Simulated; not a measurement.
# Lutetium, beta-Sn type under LDA: from relaxation to bulk modulus

Aim: take lutetium in the beta-Sn type structure, relax it, solve it on a dense k-mesh, switch on spin-orbit coupling, then scale the cell to 7 volumes from 88 to 112 % of the relaxed one and try a fit of the equation of state. The k-meshes are 11×11×7 for the relaxation; 20×20×10 for the dense run; 12×12×6 for spin-orbit coupling; 14×14×7 for the volumes.

Method: DFT LDA (PW92), plane waves (420 eV) with PAW, scalar-relativistic; PAW files made under PBE, frozen cores solved again for the functional.

### 1 The starting structure

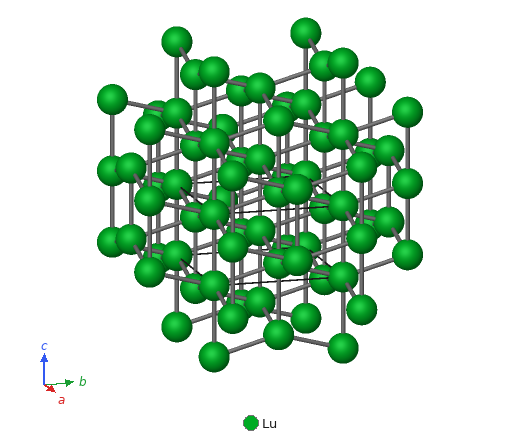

Start, viewed slightly off an axis; lutetium green. 1×1×2 conventional cells are drawn; the run uses a primitive one. Any atoms on the faces are drawn again on the opposite ones, and bonded neighbours outside are added.

As a file:

```cif
data_structure
_symmetry_space_group_name_H-M 'I4_1/amd:1'
_symmetry_Int_Tables_number 141
_cell_length_a 6.0992
_cell_length_b 6.0992
_cell_length_c 3.3302
_cell_angle_alpha 90.000
_cell_angle_beta 90.000
_cell_angle_gamma 90.000
_cell_volume 123.88
loop_
_atom_site_label
_atom_site_type_symbol
_atom_site_symmetry_multiplicity
_atom_site_Wyckoff_symbol
_atom_site_fract_x
_atom_site_fract_y
_atom_site_fract_z
_atom_site_occupancy
Lu1 Lu 4 a 0.00000 0.00000 0.00000 1
```

### 2 Geometry optimisation

Contents of input.yaml:

```yaml
crystal:
  lattice:
    - [-3.0496157939, 3.0496157939, 1.6650902234]
    - [3.0496157939, -3.0496157939, 1.6650902234]
    - [3.0496157939, 3.0496157939, -1.6650902234]
  atoms:
    - { symbol: Lu, position: [0.0, 0.0, 0.0] }
    - { symbol: Lu, position: [0.75, 0.25, 0.5] }
hamiltonian:
  xc: lda
  pseudopotentials:
    kind: paw
    paw:
      Lu: "pseudopotentials/Lu.paw"
basis:
  ecutwfc: 420
  fft_grid_basis: typed
kpoints:
  mp_grid: { grid: [11, 11, 7], shift: [0, 0, 0] }
magnetization:
  spin_polarized: false
scf:
  occupations: { method: fermi_dirac, width: 0.1 }
relax:
  max_steps: 60
  f_tol: 0.01
  cell: {}
```

The program printed:

```text
Warning: <dir> the record states the generating functional pbe (its physics header spells it `PBE`), which answers neither for hamiltonian.xc's functional nor for the lda family's — results may be inconsistent (PPs are generated against a specific XC)
Warning: crystal.symmetry: narrowed to the stabiliser of the k-point mesh — unitary ops 16 → 4; excluded 12 operations that carry a point of the 11×11×7 mesh (shift [0, 0, 0]) off the mesh (the run samples exactly the mesh kpoints.mp_grid names, as under crystal.symmetry.detect: false, and its converged state has the mesh's symmetry, not the crystal's; ε∞, the Born charges and the force constants of a linear response (`dielectric:` by the response, `phonons.method: dfpt`) are averaged over those of the crystal's operations that the state keeps within a tolerance, where `mesh_tensors`, `unaveraged_element` or `gamma_mean_max_change_ev_ang2` stands beside them; a row that `dielectric.field_direction` solves alone is averaged likewise, with nothing beside; a Γ-centred mesh of equal divisions is mapped onto itself by every operation and keeps the whole group, as does a half-shifted one under kpoints.further_shifts: images)
Warning: RAYON_NUM_THREADS=2 ignored (pool sized by the plan → 2); use --threads N
band count auto-derived: 31 (N_el = 50.0; filled up to band 25; 30 by the electrons, moments and atoms)
Engine: dft, aarch64-unknown-linux-gnu
Pseudopotentials: kind: paw
Pseudopotential: Lu, paw, valence charge 25, recommended cutoff 420 eV (normal), <dir>
Functional definition: SPW92
  exchange = slater_x
  correlation = pw_c
Crystal: 2 atoms, lattice volume = 61.942 Å³
Basis set: ecut = 420 eV, 1229 PW (Γ)
Bands: 31, of which v1, the nominal top of the filled ones, is band 25 counted from 1 (24 counted from 0)
Symmetry: 4 space group operations
k-points: 234 of 847
Non-local potential: Lu, projectors of the file, l = 0: 3, l = 1: 2, l = 2: 2, l = 3: 3
PAW form: soft (Blöchl's): semilocal exchange-correlation on the pseudo side does not see the compensation charge
PAW frozen core: Lu, regenerated for the run's functional, and the local potential with it (the file was generated under x = pbe(κ = 0.804, μ = 0.2195149727645171), c = pbe(β = 0.06672455060314922))
PAW one-centre angular grid: Lu, 590 points (default); XC on 64 Gauss nodes
Initial density: superposition of atomic densities (neutral atoms: chi_scale 0, normalization atom), corrected by the library's trained network
Initial wavefunctions: pseudopotential atomic-orbital guess
Functional: x = slater, c = lda
SCF iter   1: F=—  HF=-28984.876608 eV  |F-HF|=—  |Δ(HF+E_count)|=         —  Δρ=4.46e-3  dr2=1.03e-2  ethr=1.77e-3  ⟨swp⟩=5.3  Hψ=30872  notcnv=0
preconditioner: auto → Kerker (q_TF=auto, 2.633 Å⁻¹)  [metal: Δε(μ)=0.004 eV  Ē_g=12.659 eV  σ=0.100 eV  W_gap=0.01  n_scr=16 (ndim 8)  ℏωp=32.0 eV  f_vac=0.000  D(μ)=3.54/eV (n_scr^D=36)]
SCF iter   2: F=—  HF=-28984.871222 eV  |F-HF|=—  |Δ(HF+E_count)|=   5.39e-3  Δρ=3.20e-3  dr2=5.54e-3  ethr=2.06e-5  ⟨swp⟩=3.5  Hψ=19990  notcnv=0
SCF iter   3: F=—  HF=-28984.868722 eV  |F-HF|=—  |Δ(HF+E_count)|=   2.50e-3  Δρ=2.29e-3  dr2=3.73e-3  ethr=1.11e-5  ⟨swp⟩=2.9  Hψ=13582  notcnv=0
SCF iter   4: F=—  HF=-28984.868115 eV  |F-HF|=—  |Δ(HF+E_count)|=   6.07e-4  Δρ=9.24e-4  dr2=8.02e-4  ethr=7.47e-6  ⟨swp⟩=1.3  Hψ=8415  notcnv=0
SCF iter   5: F=—  HF=-28984.867906 eV  |F-HF|=—  |Δ(HF+E_count)|=   2.10e-4  Δρ=3.41e-4  dr2=3.32e-5  ethr=1.60e-6  ⟨swp⟩=2.6  Hψ=11483  notcnv=0
SCF iter   6: F=—  HF=-28984.867898 eV  |F-HF|=—  |Δ(HF+E_count)|=   7.49e-6  Δρ=7.76e-5  dr2=2.62e-6  ethr=6.64e-8  ⟨swp⟩=3.2  Hψ=16779  notcnv=0
SCF iter   7: F=—  HF=-28984.867898 eV  |F-HF|=—  |Δ(HF+E_count)|=   8.93e-8  Δρ=3.37e-5  dr2=4.93e-7  ethr=5.23e-9  ⟨swp⟩=2.4  Hψ=12329  notcnv=0
SCF iter   8: F=-28984.867898 eV  HF=-28984.867898 eV  |F-HF|=2.47e-10  |Δ(HF+E_count)|=   6.49e-7  Δρ=8.01e-6  dr2=1.72e-8  ethr=2.00e-10  ⟨swp⟩=7.0  Hψ=41525  notcnv=0
SCF 1 converged in 8 iterations: F = -28984.867898 eV  dr2 = 1.72e-8
relax step   1: F+E_penalty+E_count = -28984.86789759 eV  Δ(F+E_penalty+E_count) = +0.000e0 eV  max|allowed force component| = 2.816e-4 eV/Å  Δτ_max = 0.0000 Å  P = -5.077 GPa  Ω = 61.942 Å³  (8 SCF iters, dr2 threshold 1.00e-7 eV, accepted)
Crystal: 2 atoms, lattice volume = 54.986 Å³
Basis set: ecut = 420 eV, 1109 PW (Γ)
Initial density: handed on by an earlier stage of this run
Initial wavefunctions: those handed on with the density
iter 1 solved again at ethr=1.39e-5 eV; its pass at ethr=3.10e-3 eV (dr2=6.95e-3 eV) is discarded
SCF iter   1: F=—  HF=-28985.022813 eV  |F-HF|=—  |Δ(HF+E_count)|=         —  Δρ=4.66e-3  dr2=8.22e-3  ethr=1.39e-5  ⟨swp⟩=3.5  Hψ=65459  notcnv=0
preconditioner: auto → Kerker (q_TF=auto, 2.685 Å⁻¹)  [metal: Δε(μ)=0.003 eV  Ē_g=12.591 eV  σ=0.100 eV  W_gap=0.01  n_scr=16 (ndim 8)  ℏωp=34.0 eV  f_vac=0.000  D(μ)=3.29/eV (n_scr^D=36)]
SCF iter   2: F=—  HF=-28985.020658 eV  |F-HF|=—  |Δ(HF+E_count)|=   2.16e-3  Δρ=1.43e-3  dr2=1.47e-3  ethr=1.39e-5  ⟨swp⟩=3.2  Hψ=16277  notcnv=0
SCF iter   3: F=—  HF=-28985.019433 eV  |F-HF|=—  |Δ(HF+E_count)|=   1.22e-3  Δρ=1.58e-3  dr2=1.27e-3  ethr=2.94e-6  ⟨swp⟩=3.9  Hψ=21132  notcnv=0
SCF iter   4: F=—  HF=-28985.019068 eV  |F-HF|=—  |Δ(HF+E_count)|=   3.65e-4  Δρ=4.39e-4  dr2=1.46e-4  ethr=2.53e-6  ⟨swp⟩=2.6  Hψ=13272  notcnv=0
SCF iter   5: F=—  HF=-28985.019039 eV  |F-HF|=—  |Δ(HF+E_count)|=   2.97e-5  Δρ=1.32e-4  dr2=8.11e-6  ethr=2.93e-7  ⟨swp⟩=2.9  Hψ=13591  notcnv=0
SCF iter   6: F=—  HF=-28985.019038 eV  |F-HF|=—  |Δ(HF+E_count)|=   7.75e-7  Δρ=3.57e-5  dr2=6.43e-7  ethr=1.62e-8  ⟨swp⟩=2.2  Hψ=13043  notcnv=0
SCF iter   7: F=-28985.019038 eV  HF=-28985.019038 eV  |F-HF|=3.35e-8  |Δ(HF+E_count)|=   1.92e-7  Δρ=9.95e-6  dr2=3.01e-8  ethr=4.00e-10  ⟨swp⟩=7.3  Hψ=43965  notcnv=0
SCF 2 converged in 7 iterations: F = -28985.019038 eV  dr2 = 3.01e-8
relax step   2: F+E_penalty+E_count = -28985.01903795 eV  Δ(F+E_penalty+E_count) = -1.511e-1 eV  max|allowed force component| = 2.638e-3 eV/Å  Δτ_max = 0.0000 Å  P = -1.209 GPa  Ω = 54.986 Å³  energy of the carried Pulay correction = +1.643e-3 eV  (7 SCF iters, dr2 threshold 2.00e-7 eV, accepted)
Crystal: 2 atoms, lattice volume = 53.093 Å³
Basis set: ecut = 420 eV, 1037 PW (Γ)
iter 1 solved again at ethr=1.46e-6 eV; its pass at ethr=3.10e-3 eV (dr2=7.28e-4 eV) is discarded
SCF iter   1: F=—  HF=-28985.025876 eV  |F-HF|=—  |Δ(HF+E_count)|=         —  Δρ=1.59e-3  dr2=8.11e-4  ethr=1.46e-6  ⟨swp⟩=3.4  Hψ=53961  notcnv=0
preconditioner: auto → Kerker (q_TF=auto, 2.701 Å⁻¹)  [metal: Δε(μ)=0.003 eV  Ē_g=12.675 eV  σ=0.100 eV  W_gap=0.01  n_scr=16 (ndim 8)  ℏωp=34.6 eV  f_vac=0.000  D(μ)=3.26/eV (n_scr^D=36)]
SCF iter   2: F=—  HF=-28985.025635 eV  |F-HF|=—  |Δ(HF+E_count)|=   2.41e-4  Δρ=3.46e-4  dr2=5.02e-5  ethr=1.46e-6  ⟨swp⟩=3.1  Hψ=15382  notcnv=0
SCF iter   3: F=—  HF=-28985.025503 eV  |F-HF|=—  |Δ(HF+E_count)|=   1.31e-4  Δρ=4.96e-4  dr2=8.97e-5  ethr=1.00e-7  ⟨swp⟩=3.1  Hψ=17564  notcnv=0
SCF iter   4: F=—  HF=-28985.025472 eV  |F-HF|=—  |Δ(HF+E_count)|=   3.13e-5  Δρ=1.09e-4  dr2=6.88e-6  ethr=1.00e-7  ⟨swp⟩=2.6  Hψ=15441  notcnv=0
SCF iter   5: F=—  HF=-28985.025474 eV  |F-HF|=—  |Δ(HF+E_count)|=   1.75e-6  Δρ=5.55e-5  dr2=1.18e-6  ethr=1.38e-8  ⟨swp⟩=2.6  Hψ=13444  notcnv=0
SCF iter   6: F=—  HF=-28985.025474 eV  |F-HF|=—  |Δ(HF+E_count)|=   2.20e-7  Δρ=1.09e-5  dr2=8.92e-8  ethr=4.00e-10  ⟨swp⟩=5.4  Hψ=47457  notcnv=0
SCF iter   7: F=-28985.025473 eV  HF=-28985.025473 eV  |F-HF|=3.53e-10  |Δ(HF+E_count)|=   2.30e-8  Δρ=2.39e-6  dr2=3.00e-9  ethr=1.78e-10  ⟨swp⟩=6.0  Hψ=35649  notcnv=0
SCF 3 converged in 7 iterations: F = -28985.025473 eV  dr2 = 3.00e-9
relax step   3: F+E_penalty+E_count = -28985.02547349 eV  Δ(F+E_penalty+E_count) = -6.436e-3 eV  max|allowed force component| = 1.798e-3 eV/Å  Δτ_max = 0.0011 Å  P = +0.246 GPa  Ω = 53.093 Å³  energy of the carried Pulay correction = +2.125e-3 eV  (7 SCF iters, dr2 threshold 2.00e-7 eV, accepted)
[... from here on, the SCF cycles and remarks between the steps are left out ...]
relax step   4: F+E_penalty+E_count = -28985.02587686 eV  Δ(F+E_penalty+E_count) = -4.034e-4 eV  max|allowed force component| = 5.172e-4 eV/Å  Δτ_max = 0.0071 Å  P = -0.292 GPa  Ω = 53.697 Å³  energy of the carried Pulay correction = +1.969e-3 eV  (6 SCF iters, dr2 threshold 2.00e-7 eV, accepted)
relax step   5: F+E_penalty+E_count = -28985.02846238 eV  Δ(F+E_penalty+E_count) = -2.586e-3 eV  max|allowed force component| = 2.209e-2 eV/Å  Δτ_max = 0.0088 Å  P = -0.574 GPa  Ω = 54.024 Å³  energy of the carried Pulay correction = +1.885e-3 eV  (6 SCF iters, dr2 threshold 2.00e-7 eV, accepted)
relax step   6: F+E_penalty+E_count = -28985.05454870 eV  Δ(F+E_penalty+E_count) = -2.609e-2 eV  max|allowed force component| = 4.053e-2 eV/Å  Δτ_max = 0.0369 Å  P = -1.573 GPa  Ω = 55.268 Å³  energy of the carried Pulay correction = +1.572e-3 eV  (8 SCF iters, dr2 threshold 2.00e-7 eV, accepted)
relax step   7: F+E_penalty+E_count = -28985.14588770 eV  Δ(F+E_penalty+E_count) = -9.134e-2 eV  max|allowed force component| = 4.148e-2 eV/Å  Δτ_max = 0.0399 Å  P = -1.351 GPa  Ω = 54.939 Å³  energy of the carried Pulay correction = +1.654e-3 eV  (8 SCF iters, dr2 threshold 2.00e-7 eV, accepted)
relax step   8: F+E_penalty+E_count = -28985.28370218 eV  Δ(F+E_penalty+E_count) = -1.378e-1 eV  max|allowed force component| = 2.342e-2 eV/Å  Δτ_max = 0.0363 Å  P = -0.896 GPa  Ω = 54.214 Å³  energy of the carried Pulay correction = +1.836e-3 eV  (7 SCF iters, dr2 threshold 2.00e-7 eV, accepted)
relax step   9: F+E_penalty+E_count = -28985.45877275 eV  Δ(F+E_penalty+E_count) = -1.751e-1 eV  max|allowed force component| = 1.684e-2 eV/Å  Δτ_max = 0.0289 Å  P = -0.393 GPa  Ω = 53.328 Å³  energy of the carried Pulay correction = +2.062e-3 eV  (7 SCF iters, dr2 threshold 2.00e-7 eV, accepted)
relax step  10: F+E_penalty+E_count = -28985.66800342 eV  Δ(F+E_penalty+E_count) = -2.092e-1 eV  max|allowed force component| = 6.607e-2 eV/Å  Δτ_max = 0.0254 Å  P = +0.113 GPa  Ω = 52.314 Å³  energy of the carried Pulay correction = +2.326e-3 eV  (8 SCF iters, dr2 threshold 2.00e-7 eV, accepted)
relax step  11: F+E_penalty+E_count = -28985.85864045 eV  Δ(F+E_penalty+E_count) = -1.906e-1 eV  max|allowed force component| = 1.329e-1 eV/Å  Δτ_max = 0.0386 Å  P = +0.538 GPa  Ω = 51.280 Å³  energy of the carried Pulay correction = +2.599e-3 eV  (8 SCF iters, dr2 threshold 2.00e-7 eV, accepted)
relax step  12: F+E_penalty+E_count = -28985.96459556 eV  Δ(F+E_penalty+E_count) = -1.060e-1 eV  max|allowed force component| = 5.647e-2 eV/Å  Δτ_max = 0.0885 Å  P = -0.109 GPa  Ω = 51.156 Å³  energy of the carried Pulay correction = +2.632e-3 eV  (7 SCF iters, dr2 threshold 2.00e-7 eV, accepted)
relax step  13: F+E_penalty+E_count = -28985.97315747 eV  Δ(F+E_penalty+E_count) = -8.562e-3 eV  max|allowed force component| = 6.884e-3 eV/Å  Δτ_max = 0.0277 Å  P = -0.049 GPa  Ω = 51.018 Å³  energy of the carried Pulay correction = +2.669e-3 eV  (7 SCF iters, dr2 threshold 2.00e-7 eV, accepted)
relax step  14: F+E_penalty+E_count = -28985.97341258 eV  Δ(F+E_penalty+E_count) = -2.551e-4 eV  max|allowed force component| = 8.667e-5 eV/Å  Δτ_max = 0.0013 Å  P = +0.022 GPa  Ω = 50.981 Å³  energy of the carried Pulay correction = +2.679e-3 eV  (4 SCF iters, dr2 threshold 2.00e-7 eV, accepted)
relax step  15: F+E_penalty+E_count = -28985.97341664 eV  Δ(F+E_penalty+E_count) = -4.067e-6 eV  max|allowed force component| = 1.485e-4 eV/Å  Δτ_max = 0.0004 Å  P = -0.000 GPa  Ω = 50.991 Å³  energy of the carried Pulay correction = +2.677e-3 eV  (4 SCF iters, dr2 threshold 1.47e-8 eV, accepted)
relax step  16: F+E_penalty+E_count = -28986.01844265 eV  Δ(F+E_penalty+E_count) = -4.503e-2 eV  max|allowed force component| = 1.046e-3 eV/Å  Δτ_max = 0.0000 Å  P = +1.185 GPa  Ω = 50.991 Å³  stress off target by 3.45e0 GPa  SCF on the basis re-selected at this cell (its energy is not comparable with the rows above)  (9 SCF iters)
relax step  17: F+E_penalty+E_count = -28986.03433031 eV  Δ(F+E_penalty+E_count) = -1.589e-2 eV  max|allowed force component| = 1.237e-3 eV/Å  Δτ_max = 0.0132 Å  P = +0.569 GPa  Ω = 51.520 Å³  energy of the carried Pulay correction = -1.477e-4 eV  (6 SCF iters, dr2 threshold 2.00e-7 eV, accepted)
relax step  18: F+E_penalty+E_count = -28986.03746639 eV  Δ(F+E_penalty+E_count) = -3.136e-3 eV  max|allowed force component| = 6.875e-5 eV/Å  Δτ_max = 0.0043 Å  P = +0.015 GPa  Ω = 52.028 Å³  energy of the carried Pulay correction = -2.857e-4 eV  (6 SCF iters, dr2 threshold 2.00e-7 eV, accepted)
relax step  19: F+E_penalty+E_count = -28986.03748668 eV  Δ(F+E_penalty+E_count) = -2.029e-5 eV  max|allowed force component| = 9.271e-5 eV/Å  Δτ_max = 0.0005 Å  P = +0.002 GPa  Ω = 52.041 Å³  energy of the carried Pulay correction = -2.893e-4 eV  (4 SCF iters, dr2 threshold 2.48e-8 eV, accepted)
iter 1 solved again at ethr=1.82e-8 eV; its pass at ethr=3.10e-3 eV (dr2=9.10e-6 eV) is discarded
SCF iter   1: F=—  HF=-28986.037830 eV  |F-HF|=—  |Δ(HF+E_count)|=         —  Δρ=9.95e-5  dr2=2.09e-7  ethr=1.82e-8  ⟨swp⟩=6.3  Hψ=70111  notcnv=0
SCF iter   2: F=—  HF=-28986.037831 eV  |F-HF|=—  |Δ(HF+E_count)|=   1.90e-6  Δρ=5.34e-5  dr2=1.55e-7  ethr=4.18e-10  ⟨swp⟩=3.0  Hψ=18447  notcnv=0
SCF iter   3: F=—  HF=-28986.037832 eV  |F-HF|=—  |Δ(HF+E_count)|=   3.91e-7  Δρ=3.53e-5  dr2=3.40e-8  ethr=3.10e-10  ⟨swp⟩=3.8  Hψ=18638  notcnv=0
SCF iter   4: F=—  HF=-28986.037832 eV  |F-HF|=—  |Δ(HF+E_count)|=   3.48e-7  Δρ=8.77e-6  dr2=3.30e-9  ethr=6.79e-11  ⟨swp⟩=2.3  Hψ=14158  notcnv=0
SCF iter   5: F=—  HF=-28986.037832 eV  |F-HF|=—  |Δ(HF+E_count)|=   1.91e-8  Δρ=1.67e-6  dr2=1.93e-10  ethr=6.61e-12  ⟨swp⟩=2.6  Hψ=14086  notcnv=0
SCF iter   6: F=-28986.037832 eV  HF=-28986.037832 eV  |F-HF|=7.28e-12  |Δ(HF+E_count)|=  6.91e-10  Δρ=2.94e-7  dr2=1.45e-11  ethr=1.00e-12  ⟨swp⟩=7.9  Hψ=57314  notcnv=0
SCF 20 converged in 6 iterations: F = -28986.037832 eV  dr2 = 1.45e-11
relax step  20: F+E_penalty+E_count = -28986.03783226 eV  Δ(F+E_penalty+E_count) = -3.456e-4 eV  max|allowed force component| = 1.016e-4 eV/Å  Δτ_max = 0.0000 Å  P = +0.006 GPa  Ω = 52.041 Å³  stress off target by 2.18e-2 GPa  SCF on the basis re-selected at this cell (its energy is not comparable with the rows above)  (6 SCF iters)
basis re-selected at this cell: Δ(F+E_penalty+E_count) = -3.456e-4 eV, ΔP = +0.004 GPa vs the last step (what re-selecting the basis moved, of the pressure what is left beyond the Pulay correction that the steps carried, after the strain that the cell walked since its last selection, with what the two solves' SCF thresholds leave and, on support functions, any second-order correction that the steps lacked; it is no measure of the basis error at this ecutwfc). This SCF's stress stands 2.18e-2 GPa from its target on what of the cell is left free (relax.cell.stress_tol is 5.00e-2 GPa) and its largest allowed force component is 1.02e-4 eV/Å (relax.f_tol is 1.00e-2 eV/Å): within both
SCF converged after 6 iterations
Free energy (F): -28986.037832 eV
Harris-Foulkes:  -28986.037832 eV  (|F-HF|=7.28e-12)
Internal energy: -28985.941290 eV  (E = F + TS)
E sigma→0 (E₀):  -28985.989561 eV
Entropy (-TS):   -0.096542 eV (-48.271 meV/atom)
Fermi energy:    15.216862 eV
--- Per-component energies (eV) ---
  E_band       = 75.240111
  E_kinetic    = 842.278533
  E_local      = -12953.181122  (includes V_loc(G=0)·N_el)
  E_nonlocal   = 1176.778023
  E_hartree    = 5419.938763
  E_xc         = -433.361778
  E_vxc        = -516.551255  (∫ρ·V_xc dr)
  E_paw        = -14274.255278  (= ΣΔE_a)
  E_vpaw       = 686.038321  (= ΣTr[D̂ρ^β])
  E_aug_tail   = 0.000061  (compensation charges beyond the density's cutoff)
  E_ewald      = -8768.775762
  E_core_change = 4.637270  (= ΣΔE_core)
  E_smearing   = -0.096542  (= −TS)
  E_closure    = -0.000000  (closes the sum)
  Σ components = -28986.037832   (vs F -28986.037832, Δ=0.00e0)
--- Forces (eV/Å), atoms counted from 1 ---
  atom   1  Lu    -0.00010159     0.00010159     0.00000000
  atom   2  Lu     0.00010159    -0.00010159    -0.00000000
  max |Σ_I F_I| component: 0.00e0 eV/Å
--- Stress (GPa, compression-positive) ---
        0.008049       0.010714      -0.005414
        0.010714       0.008049      -0.005414
       -0.005414      -0.005414       0.002382
  P = ⅓ Tr σ = 0.0062 GPa (0.062 kbar)
--- Relaxed structure (18 steps of the walk, 18 accepted, 2 SCFs on fresh bases) ---
  F+E_penalty+E_count = -28986.03783226 eV   max|allowed force component| = 1.016e-4 eV/Å   (the final SCF, on the basis selected at the relaxed cell)
  cell:  # Å, volume = 52.0405 Å³
    - [-2.276366490595324, 1.8638226312836659, 1.664767112474452]
    - [1.8638226312836659, -2.276366490595324, 1.664767112474452]
    - [4.075073491951778, 4.075073491951778, -2.4203419464100797]
  atoms:
    - { symbol: Lu, position: [-0.041606185983339816, 0.041606185983339816, 0.0] }
    - { symbol: Lu, position: [0.7916061859833399, 0.20839381401666018, 0.4999999999999999] }
```

Wall time 8.8 min (2 threads of an Arm CPU, shared host); peak memory 0.64 GiB.

Relaxation path:

| step | energy change (meV/atom) | largest force (eV/Å) | pressure (GPa) | volume (Å³/atom) |
| --- | --- | --- | --- | --- |
| 1 | 0.00 | 0.0003 | -5.08 | 30.971 |
| 2 | -75.57 | 0.0026 | -1.21 | 27.493 |
| 3 | -78.79 | 0.0018 | 0.25 | 26.546 |
| 4 | -78.99 | 0.0005 | -0.29 | 26.849 |
| 5 | -80.28 | 0.0221 | -0.57 | 27.012 |
| 6 | -93.33 | 0.0405 | -1.57 | 27.634 |
| 7 | -139.00 | 0.0415 | -1.35 | 27.470 |
| 8 | -207.90 | 0.0234 | -0.90 | 27.107 |
| 9 | -295.44 | 0.0168 | -0.39 | 26.664 |
| 10 | -400.05 | 0.0661 | 0.11 | 26.157 |
| 11 | -495.37 | 0.1329 | 0.54 | 25.640 |
| 12 | -548.35 | 0.0565 | -0.11 | 25.578 |
| 13 | -552.63 | 0.0069 | -0.05 | 25.509 |
| 14 | -552.76 | 0.0001 | 0.02 | 25.491 |
| 15 | -552.76 | 0.0001 | 0.00 | 25.496 |
| 16 | -575.27 | 0.0010 | 1.18 | 25.496 |
| 17 | -583.22 | 0.0012 | 0.57 | 25.760 |
| 18 | -584.78 | 0.0001 | 0.02 | 26.014 |
| 19 | -584.79 | 0.0001 | 0.00 | 26.020 |
| 20 | -584.97 | 0.0001 | 0.01 | 26.020 |

Steps that repeat a cell are solved on a basis chosen anew, so their changes of energy are no gain of the relaxation.

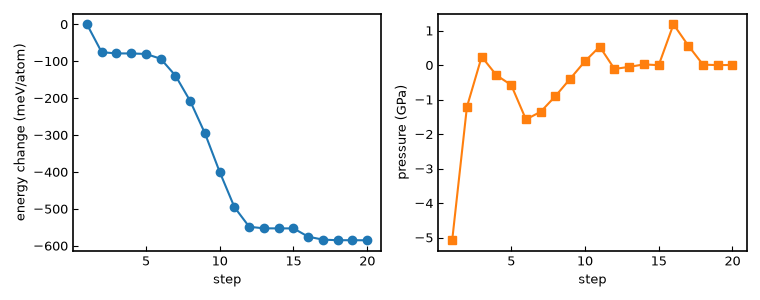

Energy and pressure over the accepted steps.

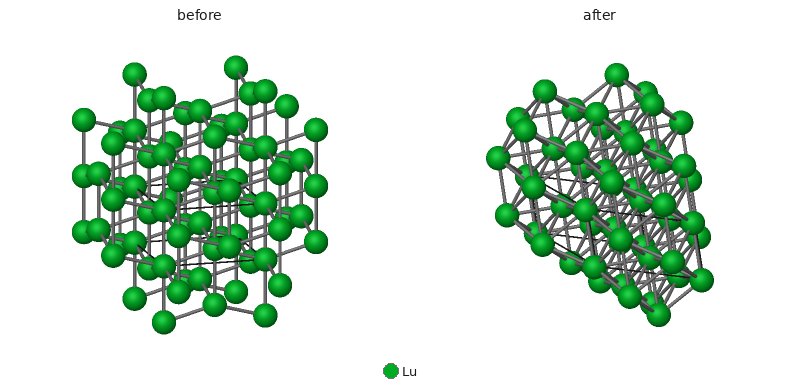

Start and end of the relaxation side by side. The cells drawn are those of the first picture.

Changes in the cell that was computed:

|  | before | after | change |
| --- | --- | --- | --- |
| a (Å) | 4.623 | 3.380 | -26.9 % |
| b (Å) | 4.623 | 3.380 | -26.9 % |
| c (Å) | 4.623 | 6.251 | +35.2 % |
| α (°) | 97.45 | 105.68 | +8.4 % |
| β (°) | 97.45 | 105.68 | +8.4 % |
| γ (°) | 137.78 | 120.00 | -12.9 % |
| volume (Å³/atom) | 30.971 | 26.020 | -16.0 % |
| shortest distance (Å) | 3.161 | 3.274 | +3.6 % |
| space group (spins left aside) | I4_1/amd | P6_3/mmc | changed |

(Continued in part 2 of 2.)
